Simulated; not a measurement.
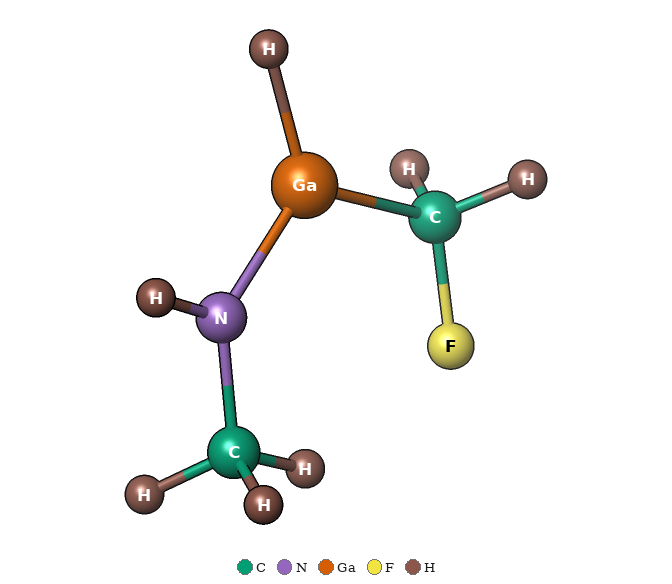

The picture shows the input geometry.

Input file:

```yaml
crystal:
  periodic: [false, false, false]
  atoms:
    - {symbol: C, position_ang: [-1.313491, 0.650754, 1.128072]}
    - {symbol: N, position_ang: [0.129099, 0.566327, 1.186870]}
    - {symbol: Ga, position_ang: [1.291076, -0.116733, -0.022792]}
    - {symbol: C, position_ang: [0.611843, -0.898404, -1.722257]}
    - {symbol: F, position_ang: [-0.777304, -0.841224, -1.833289]}
    - {symbol: H, position_ang: [-1.674372, 0.221961, 0.193326]}
    - {symbol: H, position_ang: [-1.791467, 0.102380, 1.949102]}
    - {symbol: H, position_ang: [-1.666923, 1.688197, 1.173458]}
    - {symbol: H, position_ang: [0.510628, 0.952547, 2.036236]}
    - {symbol: H, position_ang: [2.811136, -0.057184, 0.342863]}
    - {symbol: H, position_ang: [0.910089, -1.949167, -1.811540]}
    - {symbol: H, position_ang: [1.036784, -0.374553, -2.585949]}
basis:
  gaussian: {orbitals: def2-SVP}
magnetization: {spin_polarized: true, initial_magnetization: 0}
hamiltonian: {xc: {name: revPBE}}
md: {timestep: 0.5 fs, n_steps: 30, ensemble: nve, temperature: 700, initial_velocities: maxwell_boltzmann, seed: 543}
```

Command:

```sh
dft run in.yaml --threads 4 --pin off --events-out ev --progress --plain --max-ram 10444MiB
```

What the program printed (its end):

```
mean field -58754.98344050 eV, -2159.2058158801 hartree, gradient 2.1e-5 eV, S^2 0.000000; 1 other end points of the search recorded, 0 dependent functions left out
the calculation of the forces begins
reference -58754.98348915 eV, -2159.2058176681 hartree; 33, 33 occupied and 90, 90 virtual orbitals, 1397 factors
md step    30: t =    15.00 fs  T =   452.5 K  F+E_penalty+E_count = -58754.98344050 eV  E_kin = 0.584964 eV  conserved = -58754.39847644 eV  (33 SCF iters)
Total energy: -58754.98348915 eV, -2159.2058176681 hartree
Atom 0 at    -1.306721     0.659961     0.978991 Å, force     1.678814     1.434465    -0.622456 eV/Å
Atom 1 at     0.150025     0.509408     1.285906 Å, force    -0.802381    -0.009866     0.543826 eV/Å
Atom 2 at     1.323159    -0.090182    -0.019415 Å, force     0.241122    -0.505914     0.948097 eV/Å
Atom 3 at     0.551825    -0.862644    -1.743560 Å, force    -0.094815     0.022814    -0.409174 eV/Å
Atom 4 at    -0.865881    -0.899419    -1.800179 Å, force     0.588356     0.031661     0.103888 eV/Å
Atom 5 at    -1.469435     0.481626    -0.092115 Å, force    -0.090232    -0.729832    -0.141754 eV/Å
Atom 6 at    -1.888746     0.026908     1.611761 Å, force    -1.063080    -0.883236     0.647169 eV/Å
Atom 7 at    -1.681453     1.708103     1.035283 Å, force     0.095276     0.167020     0.661032 eV/Å
Atom 8 at     0.367778     0.533636     2.326566 Å, force    -0.146691     0.126132    -1.538403 eV/Å
Atom 9 at     2.752149    -0.371181     0.705408 Å, force    -0.251136     0.154799    -0.573444 eV/Å
Atom 10 at     0.930232    -1.916737    -1.816502 Å, force    -0.101833     0.156243     0.146477 eV/Å
Atom 11 at     0.919317    -0.362759    -2.676525 Å, force    -0.053400     0.035715     0.234742 eV/Å
Dipole moment:     0.099932     0.038904     0.014418 e Å
```

The run converged.

Cost: the run behind this (12 atoms in its input) needed 84 s of wall time on 4 threads (processor not recorded). The program was a development build.
